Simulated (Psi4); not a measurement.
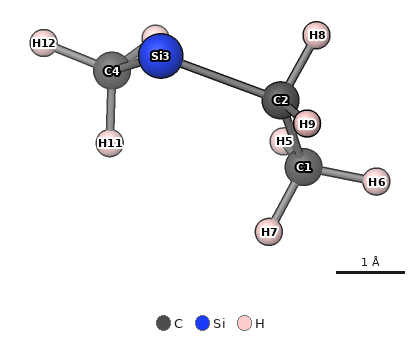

*The structure (ball-and-stick view, seen at a tilt; atoms are numbered from 1 in the order of the input).*

Bond lengths as drawn: C–C 1.52 Å, C–H 1.09 to 1.11 Å and C–Si 1.90 Å.

## Single-point calculation, with input and output: C3H8Si

C3H8Si, SMILES CC[Si]C, computed with r2SCAN/cc-pVDZ, RKS (Psi4 1.11).

The geometry comes from this level: PBE0-D4/def2-TZVP.

### Input (calc.in)
```
memory 1600 mb

molecule {
  C     -0.831200     1.128500     0.136700
  C     -0.420200     0.079800     1.160800
  Si     1.062900    -1.080700     0.891700
  C      1.152100    -1.080600    -1.002700
  H     -1.021300     0.685800    -0.843200
  H     -1.739900     1.657700     0.437900
  H     -0.049400     1.881500     0.004200
  H     -1.226000    -0.671500     1.280700
  H     -0.331400     0.517800     2.161600
  H      0.180400    -1.328900    -1.447400
  H      1.400100    -0.071200    -1.357700
  H      1.901100    -1.773400    -1.388700
  symmetry c1
}

set globals {
  basis    cc-pVDZ
  scf_type df
  guess    modhuckel
}

energy('r2scan')
```

Machine: 1 thread of Intel Xeon (Sapphire Rapids), 16 GiB of memory available, shared host.

Launch command:
```bash
psi4 -n 1 calc.in calc.out
```

### What the program printed
```
Psi4 1.11 release

   => Loading Basis Set <=

    Name: CC-PVDZ
    Role: ORBITAL
    Keyword: BASIS

         ---------------------------------------------------------
                                   SCF
                              RKS Reference
                        1 Threads,   1525 MiB Core
         ---------------------------------------------------------

  ==> Geometry <==

    Molecular point group: c1
    Full point group: C1

    Geometry (in Angstrom), charge = 0, multiplicity = 1:

       Center              X                  Y                   Z               Mass
    ------------   -----------------  -----------------  -----------------  -----------------
         C           -1.215041209629     1.514363711628    -0.242577980788    12.000000000000
         C           -0.804041209629     0.465663711628     0.781522019212    12.000000000000
         SI           0.679058790371    -0.694836288372     0.512422019212    27.976926534650
         C            0.768258790371    -0.694736288372    -1.381977980788    12.000000000000
         H           -1.405141209629     1.071663711628    -1.222477980788     1.007825032230
         H           -2.123741209629     2.043563711628     0.058622019212     1.007825032230
         H           -0.433241209629     2.267363711628    -0.375077980788     1.007825032230
         H           -1.609841209629    -0.285636288372     0.901422019212     1.007825032230
         H           -0.715241209629     0.903663711628     1.782322019212     1.007825032230
         H           -0.203441209629    -0.943036288372    -1.826677980788     1.007825032230
         H            1.016258790371     0.314663711628    -1.736977980788     1.007825032230
         H            1.517258790371    -1.387536288372    -1.767977980788     1.007825032230

  Running in c1 symmetry.

  Rotational constants: A =      0.29172  B =      0.13603  C =      0.09894 [cm^-1]
  Rotational constants: A =   8745.54017  B =   4078.18269  C =   2966.10711 [MHz]
  Nuclear repulsion =  154.337588029974313

  Charge       = 0
  Multiplicity = 1
  Electrons    = 40
  Nalpha       = 20
  Nbeta        = 20

  ==> Algorithm <==

  SCF Algorithm Type is DF.
  DIIS enabled.
  MOM disabled.
  Fractional occupation disabled.
  Guess Type is MODHUCKEL.
  Energy threshold   = 1.00e-06
  Density threshold  = 1.00e-06
  Integral threshold = 1.00e-12

  ==> Primary Basis <==

  Basis Set: CC-PVDZ
    Blend: CC-PVDZ
    Number of shells: 50
    Number of basis functions: 100
    Number of Cartesian functions: 104
    Spherical Harmonics?: true
    Max angular momentum: 2

  ==> DFT Potential <==

   => LibXC <=

    Version 7.1.2

   => Composite Functional: R2SCAN <=

    r2SCAN Meta-GGA XC Functional  (0.1021/acs.jpclett.0c02405)

    Deriv               =              1
    GGA                 =           TRUE
    Meta                =           TRUE

    Exchange Hybrid     =          FALSE
    MP2 Hybrid          =          FALSE

   => Exchange Functionals <=

    1.0000   XC_MGGA_X_R2SCAN

   => Correlation Functionals <=

    1.0000   XC_MGGA_C_R2SCAN

   => LibXC Density Thresholds  <==

    XC_MGGA_C_R2SCAN:  1.00E-15
    XC_MGGA_X_R2SCAN:  1.00E-11

   => Molecular Quadrature <=

    Radial Scheme          =       TREUTLER
    Pruning Scheme         =           NONE
    Nuclear Scheme         =       TREUTLER

    Blocking Scheme        =         OCTREE
    BS radius alpha        =              1
    Pruning alpha          =              1
    Radial Points          =             75
    Spherical Points       =            302
    Total Points           =         256249
    Total Blocks           =           1958
    Max Points             =            256
    Max Functions          =            100
    Weights Tolerance      =       1.00E-15

   => Loading Basis Set <=

    Name: (CC-PVDZ AUX)
    Role: JKFIT
    Keyword: DF_BASIS_SCF

  ==> Integral Setup <==

  DFHelper Memory: AOs need 0.041 GiB; user supplied 0.041 GiB.
  SCF_SUBTYPE=INCORE selected. In-core MEM_DF algorithm will be used.
  Using in-core AOs.

  ==> MemDFJK: Density-Fitted J/K Matrices <==

    J tasked:                   Yes
    K tasked:                    No
    wK tasked:                   No
    Memory [MiB]:                42
    Algorithm:                 Core
    Schwarz Cutoff:           1E-12
    Mask sparsity (%):       0.1800
    Fitting Condition:        1E-10

   => Auxiliary Basis Set <=

  Basis Set: (CC-PVDZ AUX)
    Blend: CC-PVDZ-JKFIT
    Number of shells: 180
    Number of basis functions: 506
    Number of Cartesian functions: 573
    Spherical Harmonics?: true
    Max angular momentum: 3

  Cached 50.0% of DFT collocation blocks in 0.835 [GiB].

  Minimum eigenvalue in the overlap matrix is 6.3756446928E-03.
  Reciprocal condition number of the overlap matrix is 1.0827195089E-03.
    Using symmetric orthogonalization.

  ==> Pre-Iterations <==

   -------------------------------------------------------
    Irrep   Nso     Nmo     Nalpha   Nbeta   Ndocc  Nsocc
   -------------------------------------------------------
     A        100     100      20      20      20       0
   -------------------------------------------------------
    Total     100     100      20      20      20       0
   -------------------------------------------------------

  ==> Iterations <==

                           Total Energy        Delta E     RMS |[F,P]|

   @DF-RKS iter   1:  -407.34989053422362   -4.07350e+02   1.63163e-02 ADIIS/DIIS
   @DF-RKS iter   2:  -407.69810251745361   -3.48212e-01   1.15828e-02 ADIIS/DIIS
   @DF-RKS iter   3:  -408.23527182191987   -5.37169e-01   6.32617e-03 ADIIS/DIIS
   @DF-RKS iter   4:  -408.45988294212896   -2.24611e-01   8.67182e-04 ADIIS/DIIS
   @DF-RKS iter   5:  -408.46302228368626   -3.13934e-03   4.65902e-04 ADIIS/DIIS
   @DF-RKS iter   6:  -408.46414822195555   -1.12594e-03   1.16918e-04 ADIIS/DIIS
   @DF-RKS iter   7:  -408.46423727496119   -8.90530e-05   1.65948e-05 DIIS
   @DF-RKS iter   8:  -408.46423907097164   -1.79601e-06   5.86549e-06 DIIS
   @DF-RKS iter   9:  -408.46423924178055   -1.70809e-07   1.56841e-06 DIIS
   @DF-RKS iter  10:  -408.46423925645178   -1.46712e-08   2.08687e-07 DIIS
  Energy and wave function converged.

  ==> Post-Iterations <==

   Electrons on quadrature grid:
      Ntotal   =   40.0000743286 ; deviation = 7.433e-05

    Orbital Energies [Eh]
    ---------------------

    Doubly Occupied:

       1A    -65.836609     2A    -10.041820     3A    -10.033294
       4A    -10.026729     5A     -5.198635     6A     -3.547524
       7A     -3.538637     8A     -3.535274     9A     -0.725208
      10A     -0.660247    11A     -0.589037    12A     -0.423942
      13A     -0.411153    14A     -0.382064    15A     -0.368796
      16A     -0.357300    17A     -0.343810    18A     -0.317942
      19A     -0.257222    20A     -0.179817

    Virtual:

      21A     -0.097741    22A      0.041390    23A      0.058009
      24A      0.101826    25A      0.106610    26A      0.119337
      27A      0.125276    28A      0.138724    29A      0.148204
      30A      0.166226    31A      0.177750    32A      0.216212
      33A      0.315313    34A      0.322371    35A      0.336544
      36A      0.350638    37A      0.364316    38A      0.368246
      39A      0.388377    40A      0.439845    41A      0.477553
      42A      0.492119    43A      0.539760    44A      0.552736
      45A      0.584053    46A      0.605789    47A      0.630930
      48A      0.641601    49A      0.649342    50A      0.669210
      51A      0.678454    52A      0.686623    53A      0.704009
      54A      0.718589    55A      0.730976    56A      0.737292
      57A      0.842075    58A      0.854320    59A      0.952363
      60A      1.006530    61A      1.059803    62A      1.084097
      63A      1.109216    64A      1.181947    65A      1.220371
      66A      1.350398    67A      1.393730    68A      1.438691
      69A      1.460974    70A      1.573456    71A      1.607602
      72A      1.623057    73A      1.634317    74A      1.651931
      75A      1.662187    76A      1.684435    77A      1.718775
      78A      1.726195    79A      1.731526    80A      1.741106
      81A      1.761394    82A      1.773246    83A      1.868319
      84A      2.002883    85A      2.006321    86A      2.019650
      87A      2.087227    88A      2.160428    89A      2.174188
      90A      2.202093    91A      2.270990    92A      2.288428
      93A      2.473264    94A      2.482304    95A      2.511206
      96A      2.516733    97A      2.547172    98A      2.582564
      99A      2.603720   100A      2.670571

    Final Occupation by Irrep:
              A
    DOCC [    20 ]
    NA   [    20 ]
    NB   [    20 ]

  @DF-RKS Final Energy:  -408.46423925645178

   => Energetics <=

    Nuclear Repulsion Energy =            154.3375880299743130
    One-Electron Energy =                -866.2098990840916031
    Two-Electron Energy =                 343.4612711585617149
    DFT Exchange-Correlation Energy =     -40.0531993608961869
    Empirical Dispersion Energy =           0.0000000000000000
    VV10 Nonlocal Energy =                  0.0000000000000000
    Total Energy =                       -408.4642392564517763

Computation Completed

Properties will be evaluated at   0.000000,   0.000000,   0.000000 [a0]

Properties computed using the SCF density matrix

 Multipole Moments:

 ------------------------------------------------------------------------------------
     Multipole            Electronic (a.u.)      Nuclear  (a.u.)        Total (a.u.)
 ------------------------------------------------------------------------------------

 L = 1.  Multiply by 2.5417464519 to convert [e a0] to [Debye]
 Dipole X            :          3.3191584           -3.6948840           -0.3757255
 Dipole Y            :         -3.3996491            3.7203954            0.3207463
 Dipole Z            :          3.5231848           -3.9138481           -0.3906633
 Magnitude           :                                                    0.6298140

 ------------------------------------------------------------------------------------

	total time  =         20 seconds =       0.33 minutes

    Psi4 run time: 0:00:19.61
```

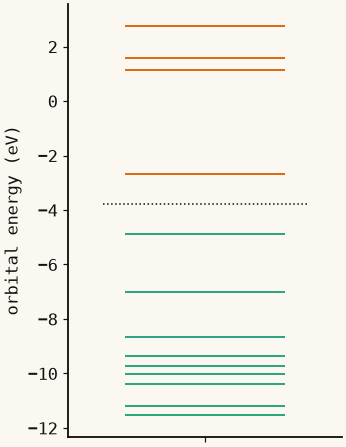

*Orbital energies near the frontier; the dotted line parts filled from empty levels, and levels within 0.02 eV of each other stand side by side.*

Highest filled −4.89 eV, lowest empty −2.66 eV, 2.23 eV apart.

### Results in brief

```json
{"quantity": "outcome", "value": "converged"}
{"quantity": "total energy", "value": "−408.464239 hartree"}
{"quantity": "basis functions", "value": "100"}
{"quantity": "HOMO", "value": "−4.89 eV"}
{"quantity": "LUMO", "value": "−2.66 eV"}
{"quantity": "dipole moment", "value": "1.60 D"}
{"quantity": "wall time", "value": "21 s"}
{"quantity": "peak memory", "value": "1.1 GiB"}
```
